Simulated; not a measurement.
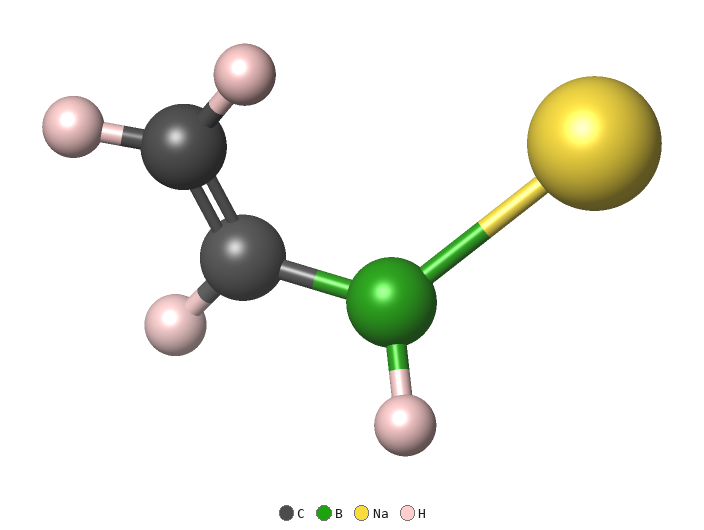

A ball-and-stick model of a molecule. Double and triple bonds are drawn as two and three sticks.

**Count the atoms of each element.**

C2H4BNa, 8 atoms: 2 carbon, 4 hydrogen, 1 boron and 1 sodium.

**Name some functional groups or characteristic bonds that it holds.**

Among them: alkene, B–H bond.

**How many sets of symmetry-equivalent atoms are there?**

8: 1 C, 1 C, 1 B, 1 Na, 1 H, 1 H, 1 H, 1 H.

**Count the bonded pairs by element.**

3 C–H, 1 C–C, 1 C–B, 1 B–Na, 1 B–H.

**Which point group does it belong to?**

C1.

More results for the same structure follow; atom numbers are the same in all pictures, views and colours differ. The geometry was computed by an optimisation with PBE0-D4/def2-TZVP. No frequency run is at hand to confirm it as a minimum.

Electronic properties

No frequency run is at hand to confirm it as a minimum. Method: RKS PBE0-D4/def2-TZVPP.

Computed properties:

- HOMO energy (Kohn–Sham orbital): −4.38 eV
- LUMO energy (Kohn–Sham orbital): −1.26 eV
- HOMO–LUMO gap: 3.12 eV
- dispersion correction: −11.0 kJ/mol

Charges

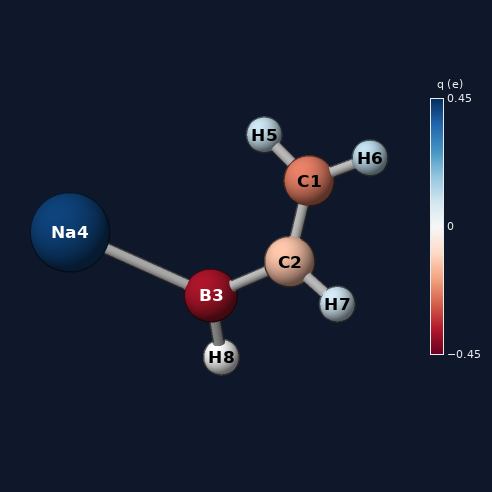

Atoms are coloured by their Mulliken charges. No frequency run is at hand to confirm it as a minimum. Method: RKS PBE0-D4/def2-TZVP.

**Which atom carries the highest charge (most positive or least negative)?**

Na4 (0.42 e).

**And the lowest?**

B3 (−0.37 e).

Give the Mulliken charges atom by atom.

| atom | value (e) |
| --- | --- |
| C1 | −0.23 |
| C2 | −0.13 |
| B3 | −0.37 |
| Na4 | 0.42 |
| H5 | 0.11 |
| H6 | 0.12 |
| H7 | 0.09 |
| H8 | 0.00 |

Dipole moment

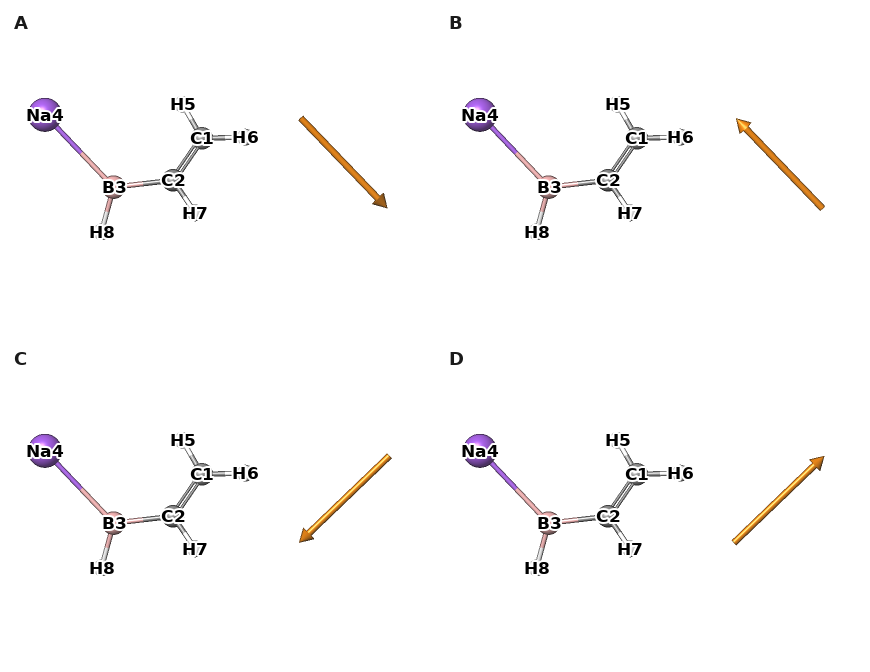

The same molecule four times, each with an arrow. No frequency run is at hand to confirm it as a minimum. Level of theory: RKS PBE0-D4/def2-TZVP.

**Which arrow points along the dipole moment, from the negative to the positive end?**

B. The dipole moment is 4.88 D; it points from the side of H7 to the side of Na4 (the outermost atoms at the two ends).

Mulliken values depend strongly on the basis set and can even reverse the polarity of a bond.

Wall time of the runs with 8 atoms in the input: PBE0-D4/def2-TZVPP, 2.8 s; PBE0-D4/def2-TZVP relaxation, 50 s. They ran on 2 threads of Arm Neoverse V1. Launch command: `dft run in.yaml --threads 2 --pin off --events-out ev --progress --plain --max-ram 4352MiB`. This isn't a like-for-like benchmark. The hosts were shared with other jobs. The program was a development build.
